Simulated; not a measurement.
# A Si vacancy and O started on a Si site in diamond Si, 63 atoms, charge 0

How high is the barrier for this jump? The start is relaxed, a band joins it to the far end, and PBEsol and HSE06 are the levels used.

Method: density functional theory, PAW datasets, plane waves.

## 1. Starting point

63 atoms (62 Si, 1 O); a = 10.866 Å, b = 10.866 Å, c = 10.866 Å, α = 90.00°, β = 90.00°, γ = 90.00°. All atoms were shaken off their sites by about 0.02 Å along each axis. Defect site 1: (0.500, 0.500, 0.500). Defect site 2: (0.625, 0.625, 0.625).

Plan of the steps: (2) PBEsol relaxation at the single k point (¼, ¼, ¼), on 1 × NVIDIA H100 80GB HBM3 with 4 threads of AMD EPYC 7R13; (3) HSE06 single point at the single k point (¼, ¼, ¼), on 1 × NVIDIA H100 80GB HBM3 with 4 threads of AMD EPYC 7R13; (4) PBEsol band at the single k point (¼, ¼, ¼), on 1 × NVIDIA H100 80GB HBM3 with 4 threads of AMD EPYC 7R13; (5) HSE06 single point at the single k point (¼, ¼, ¼), on 1 × NVIDIA H100 80GB HBM3 with 4 threads of AMD EPYC 7R13.

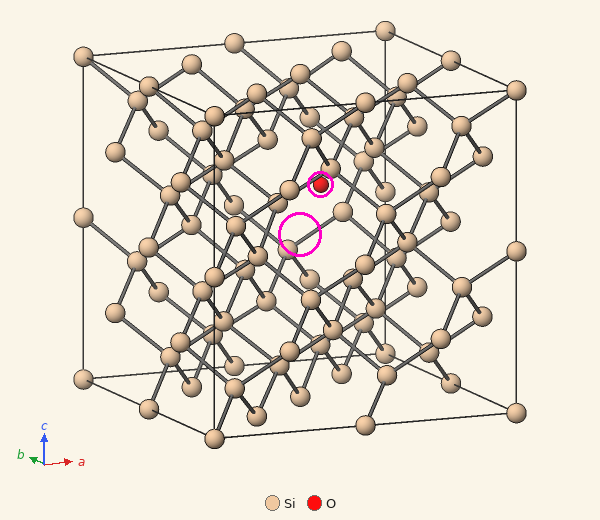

Start, viewed slightly off an axis; silicon light orange, oxygen red. Rings mark the defect. Atoms on faces are repeated.

## 2. Relaxation of the positions (PBEsol)

File in.yaml:

```yaml
crystal:
  lattice:
    - [10.865579, 0.000000, 0.000000]
    - [0.000000, 10.865579, 0.000000]
    - [0.000000, 0.000000, 10.865579]
  atoms:
    - { symbol: Si, position: [0.000558, 0.999516, 0.998525] }
    - { symbol: Si, position: [0.001661, 0.001935, 0.499303] }
    - { symbol: Si, position: [0.001290, 0.501227, 0.998187] }
    - { symbol: Si, position: [0.999584, 0.500018, 0.499811] }
    - { symbol: Si, position: [0.500627, 0.999701, 0.000421] }
    - { symbol: Si, position: [0.499561, 0.000756, 0.498177] }
    - { symbol: Si, position: [0.501595, 0.499493, 0.997168] }
    - { symbol: Si, position: [0.122804, 0.127235, 0.121755] }
    - { symbol: Si, position: [0.125326, 0.123506, 0.625028] }
    - { symbol: Si, position: [0.126173, 0.625468, 0.127100] }
    - { symbol: Si, position: [0.124382, 0.624044, 0.627992] }
    - { symbol: Si, position: [0.626249, 0.125032, 0.122809] }
    - { symbol: Si, position: [0.623741, 0.125566, 0.622594] }
    - { symbol: Si, position: [0.622466, 0.625876, 0.124979] }
    - { symbol: Si, position: [0.250289, 0.251788, 0.001977] }
    - { symbol: Si, position: [0.252608, 0.249492, 0.498145] }
    - { symbol: Si, position: [0.251350, 0.750616, 0.000635] }
    - { symbol: Si, position: [0.249899, 0.750308, 0.503394] }
    - { symbol: Si, position: [0.748663, 0.250548, 0.995169] }
    - { symbol: Si, position: [0.747177, 0.248309, 0.502620] }
    - { symbol: Si, position: [0.747752, 0.750877, 0.001905] }
    - { symbol: Si, position: [0.750773, 0.748443, 0.504045] }
    - { symbol: Si, position: [0.378414, 0.374856, 0.126854] }
    - { symbol: Si, position: [0.372855, 0.374737, 0.630630] }
    - { symbol: Si, position: [0.374649, 0.874706, 0.130396] }
    - { symbol: Si, position: [0.373981, 0.876068, 0.625478] }
    - { symbol: Si, position: [0.874872, 0.376765, 0.126889] }
    - { symbol: Si, position: [0.873985, 0.375785, 0.623441] }
    - { symbol: Si, position: [0.876059, 0.878248, 0.126003] }
    - { symbol: Si, position: [0.874931, 0.874930, 0.627362] }
    - { symbol: Si, position: [0.249455, 0.998352, 0.249786] }
    - { symbol: Si, position: [0.249114, 0.999296, 0.749905] }
    - { symbol: Si, position: [0.248372, 0.501391, 0.250489] }
    - { symbol: Si, position: [0.252045, 0.504792, 0.748488] }
    - { symbol: Si, position: [0.749294, 0.997513, 0.249047] }
    - { symbol: Si, position: [0.749662, 0.998380, 0.750611] }
    - { symbol: Si, position: [0.750252, 0.495808, 0.251595] }
    - { symbol: Si, position: [0.747927, 0.501761, 0.748863] }
    - { symbol: Si, position: [0.375667, 0.128188, 0.375672] }
    - { symbol: Si, position: [0.376007, 0.123065, 0.877083] }
    - { symbol: Si, position: [0.373873, 0.626907, 0.376916] }
    - { symbol: Si, position: [0.371617, 0.624843, 0.876705] }
    - { symbol: Si, position: [0.874560, 0.124992, 0.375850] }
    - { symbol: Si, position: [0.874036, 0.127807, 0.874647] }
    - { symbol: Si, position: [0.874816, 0.625096, 0.374643] }
    - { symbol: Si, position: [0.874931, 0.624851, 0.873630] }
    - { symbol: Si, position: [0.996690, 0.250743, 0.251649] }
    - { symbol: Si, position: [0.998085, 0.250522, 0.747713] }
    - { symbol: Si, position: [0.997463, 0.749924, 0.250919] }
    - { symbol: Si, position: [0.998396, 0.750856, 0.748760] }
    - { symbol: Si, position: [0.501269, 0.249426, 0.250045] }
    - { symbol: Si, position: [0.495116, 0.252827, 0.749626] }
    - { symbol: Si, position: [0.497977, 0.749731, 0.247422] }
    - { symbol: Si, position: [0.501508, 0.748366, 0.748236] }
    - { symbol: Si, position: [0.124694, 0.376984, 0.376323] }
    - { symbol: Si, position: [0.122444, 0.373584, 0.874964] }
    - { symbol: Si, position: [0.122539, 0.871501, 0.378404] }
    - { symbol: Si, position: [0.126388, 0.874935, 0.874751] }
    - { symbol: Si, position: [0.620372, 0.372780, 0.376272] }
    - { symbol: Si, position: [0.627533, 0.379633, 0.874671] }
    - { symbol: Si, position: [0.622364, 0.873150, 0.374121] }
    - { symbol: Si, position: [0.626770, 0.874738, 0.873531] }
    - { symbol: O, position: [0.624023, 0.624035, 0.621089] }
  symmetry: { detect: false }
kpoints:
  mp_grid: { grid: [1, 1, 1], shift: [0.25, 0.25, 0.25] }
hamiltonian:
  xc: pbesol
scf:
  occupations: { method: fermi_dirac, width: 0.01 }
relax:
  f_tol: 0.03
  max_steps: 80
  escape_saddle: false
  adjacent_minimum: "off"
output:
  forces: true
  eigenvalues: true
  populations: true
```

On the command line:

```console
$ dft run in.yaml --threads 4 --pin off --max-ram 42750MiB --runs-dir r --events-out ev --progress --plain --backend cuda --devices 0, --max-vram 37GiB
```

What it wrote:

```text
Pseudopotentials: kind: paw
Functional definition: PBEsol
  exchange = pbesol_x
  correlation = pbesol_c
Crystal: 63 atoms, lattice volume = 1282.799 Å³
Basis set: ecut = 420 eV, 25173 PW (Γ), exchange–correlation on 150×150×150 points (8 copies of the dense FFT grid, shifted against one another)
Bands: 190, of which v1, the nominal top of the filled ones, is band 127 counted from 1 (126 counted from 0)
Symmetry: 1 space group operations
k-points: 1
Non-local potential: Si, projectors of the file, l = 0: 2, l = 1: 2, l = 2: 2
Non-local potential: O, projectors of the file, l = 0: 2, l = 1: 2, l = 2: 1
PAW form: soft (Blöchl's): semilocal exchange-correlation on the pseudo side does not see the compensation charge
PAW frozen core: Si, regenerated for the run's functional, and the local potential with it (the file was generated under x = pbe(κ = 0.804, μ = 0.2195149727645171), c = pbe(β = 0.06672455060314922))
PAW frozen core: O, regenerated for the run's functional, and the local potential with it (the file was generated under x = pbe(κ = 0.804, μ = 0.2195149727645171), c = pbe(β = 0.06672455060314922))
PAW one-centre angular grid: Si, 110 points (default); XC on 64 Gauss nodes
PAW one-centre angular grid: O, 110 points (default); XC on 64 Gauss nodes
Initial density: superposition of atomic densities (neutral atoms: chi_scale 0, normalization atom), corrected by the library's trained network
Initial wavefunctions: pseudopotential atomic-orbital guess
Functional: x = pbesol(κ = 0.804, μ = 0.12345679012345678), c = pbesol(β = 0.046)
SCF iter   1: F=—  HF=-39087.550726 eV  |F-HF|=—  |Δ(HF+E_count)|=         —  Δρ=6.56e-3  dr2=2.15e0  ethr=1.77e-3  ⟨swp⟩=6.0  Hψ=878  notcnv=0  defer=42
preconditioner: auto → Resta (q_TF=auto, 2.083 Å⁻¹)  ε∞=5.6  [insulator: Δε(μ)=0.368 eV  Ē_g=7.670 eV  σ=0.010 eV  W_gap=1.00  n_scr=178 (ndim 8)  ℏωp=16.5 eV  f_vac=0.000  D(μ)=0.00/eV (n_scr^D=0)  ε∞_Penn≈5.6]
SCF iter   2: F=—  HF=-39087.206186 eV  |F-HF|=—  |Δ(HF+E_count)|=   3.45e-1  Δρ=3.37e-3  dr2=5.15e-1  ethr=8.48e-4  ⟨swp⟩=2.0  Hψ=221  notcnv=0  defer=48
SCF iter   3: F=—  HF=-39087.294282 eV  |F-HF|=—  |Δ(HF+E_count)|=   8.81e-2  Δρ=8.68e-3  dr2=3.30e0  ethr=2.03e-4  ⟨swp⟩=4.0  Hψ=256  notcnv=0  defer=55  recentre
SCF iter   4: F=—  HF=-39087.132849 eV  |F-HF|=—  |Δ(HF+E_count)|=   1.61e-1  Δρ=2.18e-3  dr2=1.94e-1  ethr=2.03e-4  ⟨swp⟩=2.0  Hψ=142  notcnv=0  defer=55
SCF iter   5: F=—  HF=-39087.145395 eV  |F-HF|=—  |Δ(HF+E_count)|=   1.25e-2  Δρ=2.60e-3  dr2=2.65e-1  ethr=7.65e-5  ⟨swp⟩=2.0  Hψ=150  notcnv=0  defer=55
SCF iter   6: F=—  HF=-39087.131377 eV  |F-HF|=—  |Δ(HF+E_count)|=   1.40e-2  Δρ=1.64e-3  dr2=1.15e-1  ethr=7.65e-5  ⟨swp⟩=1.0  Hψ=135  notcnv=0  defer=55
SCF iter   7: F=—  HF=-39087.123874 eV  |F-HF|=—  |Δ(HF+E_count)|=   7.50e-3  Δρ=2.28e-4  dr2=2.32e-3  ethr=4.51e-5  ⟨swp⟩=1.0  Hψ=135  notcnv=0  defer=55
SCF iter   8: F=—  HF=-39087.128930 eV  |F-HF|=—  |Δ(HF+E_count)|=   5.06e-3  Δρ=3.48e-5  dr2=5.53e-5  ethr=9.15e-7  ⟨swp⟩=1.0  Hψ=219  notcnv=0  defer=55
SCF iter   9: F=—  HF=-39087.128944 eV  |F-HF|=—  |Δ(HF+E_count)|=   1.41e-5  Δρ=9.63e-5  dr2=4.08e-4  ethr=8.86e-9  ⟨swp⟩=17.0  Hψ=1313  notcnv=0
SCF iter  10: F=—  HF=-39087.128934 eV  |F-HF|=—  |Δ(HF+E_count)|=   9.16e-6  Δρ=4.66e-5  dr2=9.36e-5  ethr=2.18e-8  ⟨swp⟩=3.0  Hψ=278  notcnv=0
SCF iter  11: F=-39087.128918 eV  HF=-39087.128932 eV  |F-HF|=1.33e-5  |Δ(HF+E_count)|=   2.67e-6  Δρ=1.83e-5  dr2=1.50e-5  ethr=8.86e-9  ⟨swp⟩=2.0  Hψ=425  notcnv=0
SCF 1 converged in 11 iterations: F = -39087.128918 eV  dr2 = 1.50e-5
relax step   1: F+E_penalty+E_count = -39087.12891849 eV  Δ(F+E_penalty+E_count) = +0.000e0 eV  max|allowed force component| = 1.510e0 eV/Å  Δτ_max = 0.0000 Å  (11 SCF iters, dr2 threshold 2.25e-5 eV, accepted)
[... from here on, the SCF cycles and remarks between the steps are left out ...]
relax step   2: F+E_penalty+E_count = -39088.48624617 eV  Δ(F+E_penalty+E_count) = -1.357e0 eV  max|allowed force component| = 1.124e0 eV/Å  Δτ_max = 0.1949 Å  (6 SCF iters, dr2 threshold 1.00e-4 eV, accepted)
relax step   3: F+E_penalty+E_count = -39089.46001882 eV  Δ(F+E_penalty+E_count) = -9.738e-1 eV  max|allowed force component| = 4.177e-1 eV/Å  Δτ_max = 0.1929 Å  (6 SCF iters, dr2 threshold 7.90e-5 eV, accepted)
relax step   4: F+E_penalty+E_count = -39089.62284552 eV  Δ(F+E_penalty+E_count) = -1.628e-1 eV  max|allowed force component| = 1.449e-1 eV/Å  Δτ_max = 0.2000 Å  (6 SCF iters, dr2 threshold 2.41e-5 eV, accepted)
relax step   5: F+E_penalty+E_count = -39089.65850574 eV  Δ(F+E_penalty+E_count) = -3.566e-2 eV  max|allowed force component| = 8.759e-2 eV/Å  Δτ_max = 0.1084 Å  (7 SCF iters, dr2 threshold 2.53e-6 eV, accepted)
relax step   6: F+E_penalty+E_count = -39089.66340406 eV  Δ(F+E_penalty+E_count) = -4.898e-3 eV  max|allowed force component| = 1.132e-1 eV/Å  Δτ_max = 0.0230 Å  (6 SCF iters, dr2 threshold 9.24e-7 eV, accepted)
relax step   7: F+E_penalty+E_count = -39089.66638565 eV  Δ(F+E_penalty+E_count) = -2.982e-3 eV  max|allowed force component| = 1.396e-1 eV/Å  Δτ_max = 0.1760 Å  (7 SCF iters, dr2 threshold 4.68e-6 eV, accepted)
relax step   8: F+E_penalty+E_count = -39089.67678636 eV  Δ(F+E_penalty+E_count) = -1.040e-2 eV  max|allowed force component| = 6.939e-2 eV/Å  Δτ_max = 0.0824 Å  (5 SCF iters, dr2 threshold 1.95e-5 eV, accepted)
relax step   9: F+E_penalty+E_count = -39089.68526540 eV  Δ(F+E_penalty+E_count) = -8.479e-3 eV  max|allowed force component| = 7.378e-2 eV/Å  Δτ_max = 0.0856 Å  (7 SCF iters, dr2 threshold 1.19e-6 eV, accepted)
relax step  10: F+E_penalty+E_count = -39089.66850064 eV  Δ(F+E_penalty+E_count) = +1.676e-2 eV  max|allowed force component| = 1.529e-1 eV/Å  Δτ_max = 0.1985 Å  (8 SCF iters, dr2 threshold 1.35e-6 eV, rejected (line search))
relax step  11: F+E_penalty+E_count = -39089.67687858 eV  Δ(F+E_penalty+E_count) = +8.387e-3 eV  max|allowed force component| = 1.830e-1 eV/Å  Δτ_max = 0.0992 Å  (9 SCF iters, rejected (line search))
relax step  12: F+E_penalty+E_count = -39089.69319646 eV  Δ(F+E_penalty+E_count) = -7.931e-3 eV  max|allowed force component| = 3.048e-2 eV/Å  Δτ_max = 0.0485 Å  (8 SCF iters, accepted)
relax step  13: F+E_penalty+E_count = -39089.69473364 eV  Δ(F+E_penalty+E_count) = -1.537e-3 eV  max|allowed force component| = 2.358e-2 eV/Å  Δτ_max = 0.0563 Å  (8 SCF iters, accepted)
SCF converged after 8 iterations
Free energy (F): -39089.694734 eV
Harris-Foulkes:  -39089.694734 eV  (|F-HF|=2.02e-9)
Internal energy: -39089.694734 eV  (E = F + TS)
E sigma→0 (E₀):  -39089.694734 eV
Entropy (-TS):   -0.000000 eV (-0.000 meV/atom)
Fermi energy:    6.233029 eV
--- Per-component energies (eV) ---
  E_band       = 192.000706
  E_kinetic    = 2644.223957
  E_local      = -2376.863908  (includes V_loc(G=0)·N_el)
  E_nonlocal   = 1653.620888
  E_hartree    = 717.675653
  E_xc         = -3450.223716
  E_vxc        = -2980.386092  (∫ρ·V_xc dr)
  E_paw        = -31081.742113  (= ΣΔE_a)
  E_vpaw       = -183.947672  (= ΣTr[D̂ρ^β])
  E_aug_tail   = 0.002716  (compensation charges beyond the density's cutoff)
  E_ewald      = -7198.380259
  E_core_change = 1.992049  (= ΣΔE_core)
  E_smearing   = -0.000000  (= −TS)
  E_closure    = 0.000000  (closes the sum)
  Σ components = -39089.694734   (vs F -39089.694734, Δ=0.00e0)
--- Forces (eV/Å), atoms counted from 1 ---
  atom   1  Si    -0.00040879     0.00155350    -0.00115891
  atom   2  Si     0.00174284     0.00206336     0.00309100
[... 11 atoms left out ...]
  atom  14  Si    -0.00741652    -0.01091645     0.00817626
[... 7 atoms left out ...]
  atom  22  Si     0.00026578     0.00386344    -0.00831331
[... 1 atom left out ...]
  atom  24  Si    -0.00161146     0.00104070    -0.00792022
  atom  25  Si    -0.02013621     0.00464749    -0.00288661
[... 1 atom left out ...]
  atom  27  Si     0.00140702    -0.01958648    -0.00487757
[... 6 atoms left out ...]
  atom  34  Si    -0.00663441     0.01807485     0.00634599
[... 2 atoms left out ...]
  atom  37  Si     0.01771874     0.02357714    -0.01307939
  atom  38  Si     0.00524060    -0.01200176     0.00178295
[... 2 atoms left out ...]
  atom  41  Si    -0.01545206    -0.00335036     0.00082045
[... 10 atoms left out ...]
  atom  52  Si     0.01922136    -0.00518498     0.00402633
  atom  53  Si     0.02220442     0.01385727    -0.01101295
  atom  54  Si    -0.00821071    -0.00003783    -0.00285921
[... 4 atoms left out ...]
  atom  59  Si    -0.00428996    -0.01462031    -0.00270154
  atom  60  Si     0.00452675     0.00122076     0.00268394
[... 2 atoms left out ...]
  atom  63  O     -0.00464751     0.00314607     0.00052895
  max |Σ_I F_I| component: 3.76e-5 eV/Å
--- Band table (eV) ---
  k-point 0: bands = [... 115 lower levels ..., "4.6744", "4.6849", "4.7139", "4.7194", "4.7586", "4.7787", "4.9561", "4.9815", "5.2810", "5.4220", "5.4374", "6.0782", "6.3878", "6.5693", "6.7227", "6.8031", "6.9671", "7.1770", "7.2667", "7.2797", "7.5461", "7.6622", "7.7285", "7.7477", ... 51 higher levels ...]
--- Relaxed structure (13 steps of the walk, 11 accepted, 0 SCFs on fresh bases) ---
  F+E_penalty+E_count = -39089.69473364 eV   max|allowed force component| = 2.358e-2 eV/Å
  atoms:
    - { symbol: Si, position: [-3.915209439323397e-5, 1.0006200032584909, 0.998606738316353] }
    - { symbol: Si, position: [-0.0011311960825110814, -0.00042074415007164654, 0.49956151221607054] }
[... 19 atoms left out ...]
    - { symbol: Si, position: [0.741542040337088, 0.7420673462541554, 0.5215816391986379] }
[... 1 atom left out ...]
    - { symbol: Si, position: [0.3612088321402046, 0.3618239836213997, 0.6341341300857546] }
[... 9 atoms left out ...]
    - { symbol: Si, position: [0.24930664870864214, 0.5029246302123669, 0.7514740078765928] }
[... 3 atoms left out ...]
    - { symbol: Si, position: [0.7368422099406715, 0.5267291149246353, 0.7393052614937927] }
[... 2 atoms left out ...]
    - { symbol: Si, position: [0.3957405046996973, 0.5946720286621792, 0.37569331345925167] }
[... 12 atoms left out ...]
    - { symbol: Si, position: [0.5259733681771409, 0.7375161259227369, 0.7394178165899351] }
[... 4 atoms left out ...]
    - { symbol: Si, position: [0.5938125199356225, 0.3964768669875298, 0.37575988790741505] }
    - { symbol: Si, position: [0.6259510663369817, 0.3863318202333199, 0.8664324294858169] }
[... 2 atoms left out ...]
    - { symbol: O, position: [0.6546417640603572, 0.6551396317633053, 0.6544373491575071] }
--- Löwdin populations: 63 sites ---
  site symbol       q [e]
     0     Si      3.9621
     1     Si      3.9586
[... 19 atoms left out ...]
    21     Si      3.6933
[... 1 atom left out ...]
    23     Si      3.9130
[... 9 atoms left out ...]
    33     Si      3.9601
[... 3 atoms left out ...]
    37     Si      3.6535
[... 2 atoms left out ...]
    40     Si      3.9869
[... 12 atoms left out ...]
    53     Si      3.6557
[... 4 atoms left out ...]
    58     Si      3.9873
    59     Si      3.9693
[... 2 atoms left out ...]
    62      O      6.6825
  spilling = 0.009594 (of n_electrons = 254.000000)
```

Run time: 9.5 s. Hardware: 1 × NVIDIA H100 80GB HBM3 with 4 threads of AMD EPYC 7R13, shared host; peak host memory 1.4 GiB.

Step by step:

| accepted step | energy change (eV) | largest force component (eV/Å) | SCF cycles |
| --- | --- | --- | --- |
| 1 | 0.000 | 1.510 | 11 |
| 2 | -1.357 | 1.124 | 6 |
| 3 | -2.331 | 0.418 | 6 |
| 4 | -2.494 | 0.145 | 6 |
| 5 | -2.530 | 0.088 | 7 |
| 6 | -2.534 | 0.113 | 6 |
| 7 | -2.537 | 0.140 | 7 |
| 8 | -2.548 | 0.069 | 5 |
| 9 | -2.556 | 0.074 | 7 |
| 10 | -2.564 | 0.030 | 8 |
| 11 | -2.566 | 0.024 | 8 |

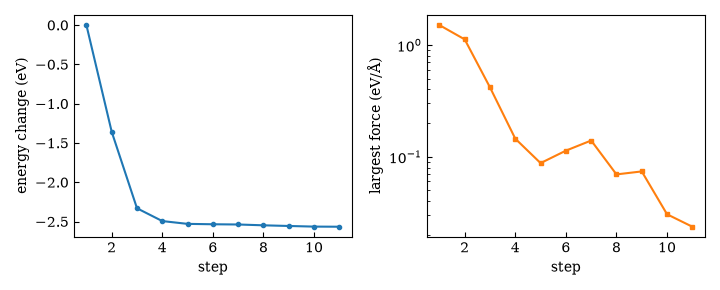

Energy and largest force component along the relaxation.

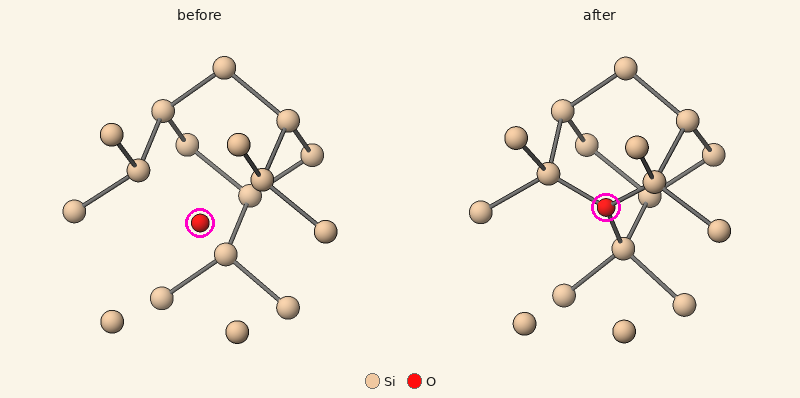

Close-up of the defect before (left) and after (right) the relaxation. The placed atom is ringed.

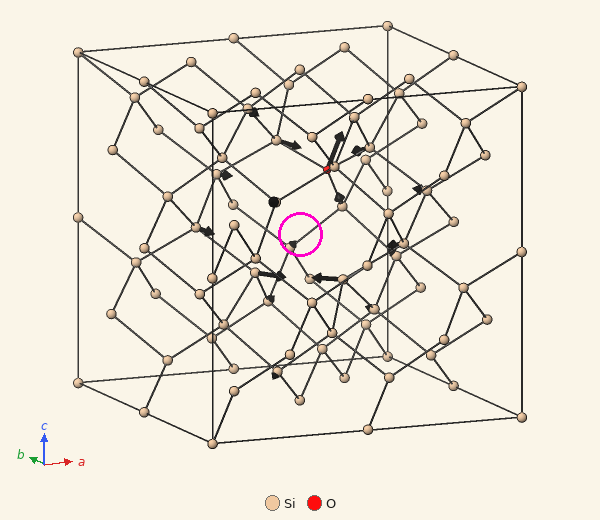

The relaxed cell; black arrows show the larger shifts of the atoms, drawn 3 times longer.

Distances from the placed atom O63:

| atom | before (Å) | after (Å) | own shift (Å) |
| --- | --- | --- | --- |
| Si38 | 2.346 | 1.896 | 0.314 |
| Si54 | 2.346 | 1.900 | 0.306 |
| Si22 | 2.311 | 1.967 | 0.226 |
| Si46 | 3.868 | 3.392 | 0.031 |
| Si62 | 3.866 | 3.394 | 0.016 |
| Si30 | 3.856 | 3.400 | 0.011 |
| Si28 | 3.828 | 3.688 | 0.188 |
| Si26 | 3.858 | 3.691 | 0.207 |

At the single k point (¼, ¼, ¼) the filled levels end at 6.078 eV and the empty ones begin at 6.388 eV, a spacing of 0.31 eV.

(Part 1 of 4 ends here.)
